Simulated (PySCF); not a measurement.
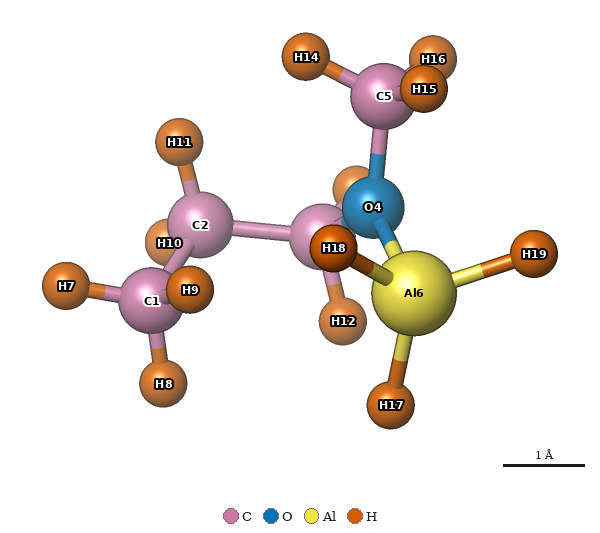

*The input geometry (ball-and-stick view, seen at a tilt; atoms are numbered from 1 in the order of the input). Sticks mark near contacts.*

Bond lengths as drawn: Al–H 1.57 to 1.58 Å, Al–O 1.88 Å, C–C 1.52 to 1.53 Å, C–H 1.09 to 1.10 Å and C–O 1.41 to 1.42 Å.

# NMR shielding calculation, with input and output: C4H13AlO

- system: C4H13AlO
- method: GIAO PBE0/cc-pVDZ NMR shielding, non-relativistic, gas phase (PySCF 2.14.0)

Some settings of this run were made unusual or wrong on purpose. The geometry comes from this level: GFN2-xTB. Figures and captions count atoms from 1; the log counts them from 0 in places.

### Input file
```
{"job": {"kind": "nmr", "xc": "PBE0", "basis": "cc-pVDZ", "pop": false, "grid": 0, "scf": {"aux": "def2-universal-jfit", "max_cycle": 93}}, "charge": 0, "multiplicity": 1}
C      2.048756     0.332089    -0.162824
C      1.331739    -1.010944    -0.142242
C     -0.055318    -0.903036    -0.773317
O     -0.925674    -0.044655    -0.055586
C     -1.487694    -0.584872     1.118158
Al    -1.286816     1.782637    -0.311028
H      2.989118     0.272983     0.378778
H      2.255560     0.633752    -1.186342
H      1.426089     1.101259     0.296640
H      1.901202    -1.751143    -0.707032
H      1.245467    -1.373557     0.883936
H      0.031079    -0.446810    -1.762667
H     -0.523824    -1.890755    -0.869025
H     -0.720376    -0.853110     1.846978
H     -2.117854     0.202275     1.534205
H     -2.100773    -1.460377     0.885089
H     -0.511593     1.952215    -1.668827
H     -0.646576     2.353529     1.019436
H     -2.862316     1.697768    -0.331790
```

The first line tells a small driver script what to run in PySCF; the rest is the geometry in Å.

Launch command:
```bash
OMP_NUM_THREADS=1 python <driver script> task.json out
```

### Log
```
final grid: 15120 points
cycle   1  E = -477.1611815655  dE =  4.157e-01  |g| = 4.463e-01  |ddm| = 7.379e+00
cycle   2  E = -477.1498864250  dE =  1.130e-02  |g| = 5.350e-01  |ddm| = 1.581e+00
cycle   3  E = -477.2072208849  dE = -5.733e-02  |g| = 7.607e-02  |ddm| = 7.541e-01
cycle   4  E = -477.2081785516  dE = -9.577e-04  |g| = 2.916e-02  |ddm| = 1.265e-01
cycle   5  E = -477.2083739114  dE = -1.954e-04  |g| = 4.374e-03  |ddm| = 4.977e-02
cycle   6  E = -477.2083784268  dE = -4.515e-06  |g| = 7.126e-04  |ddm| = 7.915e-03
cycle   7  E = -477.2083785579  dE = -1.311e-07  |g| = 1.743e-04  |ddm| = 1.514e-03
cycle   8  E = -477.2083785651  dE = -7.160e-09  |g| = 4.695e-05  |ddm| = 3.581e-04
cycle   9  E = -477.2083785656  dE = -5.448e-10  |g| = 1.013e-05  |ddm| = 9.425e-05
converged SCF energy = -477.2083785656

GIAO shielding tensors (ppm)
atom      isotropic    diamagn.    paramagn.     s11        s22        s33       span
  0 C      185.367     246.966     -61.599    173.896    186.244    195.961     22.065
  1 C      174.935     247.689     -72.754    160.359    179.249    185.197     24.838
  2 C      123.937     246.513    -122.576     92.602    109.549    169.661     77.059
  3 O      335.352     386.957     -51.605    302.169    344.076    359.811     57.643
  4 C      143.197     246.808    -103.610    108.638    125.963    194.991     86.353
  5 Al     455.013     799.147    -344.134    429.424    452.933    482.681     53.257
  6 H       30.688      28.858       1.830     26.211     28.009     37.843     11.632
  7 H       30.752      30.623       0.129     27.274     28.050     36.934      9.660
  8 H       29.832      32.773      -2.941     24.543     30.120     34.833     10.290
  9 H       30.470      29.660       0.810     25.561     28.541     37.307     11.746
 10 H       29.798      32.592      -2.793     25.587     29.410     34.399      8.812
 11 H       27.227      32.269      -5.042     23.033     27.059     31.590      8.557
 12 H       28.028      31.318      -3.290     22.964     28.235     32.884      9.920
 13 H       28.090      32.143      -4.053     23.663     26.813     33.794     10.131
 14 H       27.414      30.305      -2.890     22.634     26.419     33.190     10.556
 15 H       28.673      30.044      -1.371     24.966     25.653     35.400     10.434
 16 H       27.475      31.698      -4.224     23.850     27.175     31.399      7.548
 17 H       27.279      31.370      -4.091     24.165     26.300     31.371      7.205
 18 H       27.308      30.672      -3.364     23.626     26.025     32.272      8.646
```

### Outcome

```tsv
quantity	value
outcome	converged
total energy	−477.208379 hartree
HOMO	−7.11 eV
LUMO	0.74 eV
dipole moment	5.25 D
isotropic shielding, C	123.9 to 185.4 ppm
isotropic shielding, O	335.4 ppm
isotropic shielding, Al	455.0 ppm
isotropic shielding, H	27.2 to 30.8 ppm
hardware	1 CPU thread, shared host
wall time	5 s
peak memory	0.68 GiB
```

Some settings of this run were drawn to be unusual or wrong; see grid = 0. It converged; results that depend on the unusual settings are not reference values.

Hardware: one thread of Arm Neoverse V2. The machine was shared with other jobs.
